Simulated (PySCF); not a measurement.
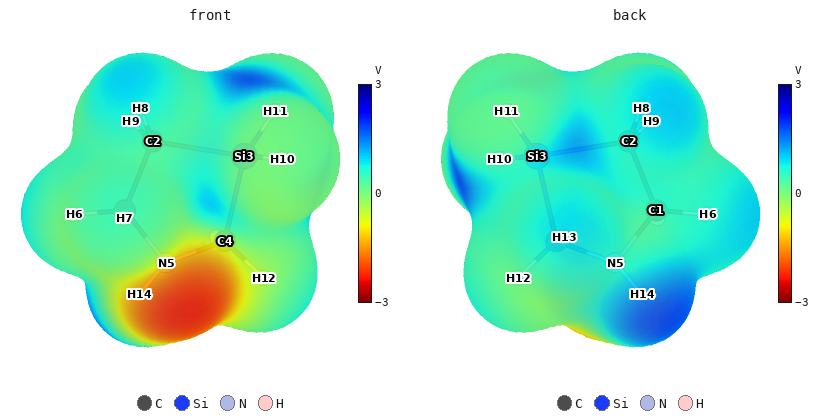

*C$_{3}$H$_{9}$NSi (SMILES C1C[SiH2]CN1). The electrostatic potential painted on the density surface at 0.004 e/bohr³, seen from the front and from behind; red is negative and blue positive.*

Geometry: GFN2-xTB.

The calculation used PBE0/pcSseg-1, SCF density, in a tetrahydrofuran solvent model, non-relativistic (PySCF 2.14.0).

Input

```
{"job": {"kind": "nmr", "xc": "PBE0", "basis": "pcSseg-1", "solvent": "tetrahydrofuran", "pop": false}, "charge": 0, "multiplicity": 1}
C      0.683476    -1.125995    -0.210023
C      1.279502     0.269392     0.011967
Si    -0.172358     1.446510    -0.331636
C     -1.381274     0.125902     0.318303
N     -0.768879    -1.149167    -0.025601
H      1.169403    -1.861505     0.441275
H      0.879390    -1.433144    -1.246607
H      2.155638     0.409510    -0.615780
H      1.607710     0.374914     1.047402
H     -0.349065     1.744470    -1.753419
H     -0.153261     2.666817     0.476896
H     -2.375087     0.159819    -0.135064
H     -1.525430     0.248721     1.403228
H     -1.049767    -1.876245     0.619058
```

Command:

```sh
OMP_NUM_THREADS=1 python ens_run.py task.json out
```

**Describe the electrostatic potential map.**

The most negative region (about −2.3 V) lies over N5, the most positive (about +1.8 V) over Si3 and H14. N5 is a likely acceptor of a hydrogen bond.

**How polar is the molecule by this calculation?**

Its dipole moment is 1.54 D.

Run time: the PBE0/pcSseg-1 NMR shielding run behind this (14 atoms in its input) took 16 s on one thread of Arm Neoverse V1, with a peak memory of 0.7 GiB. The host was shared, so the time is rough.
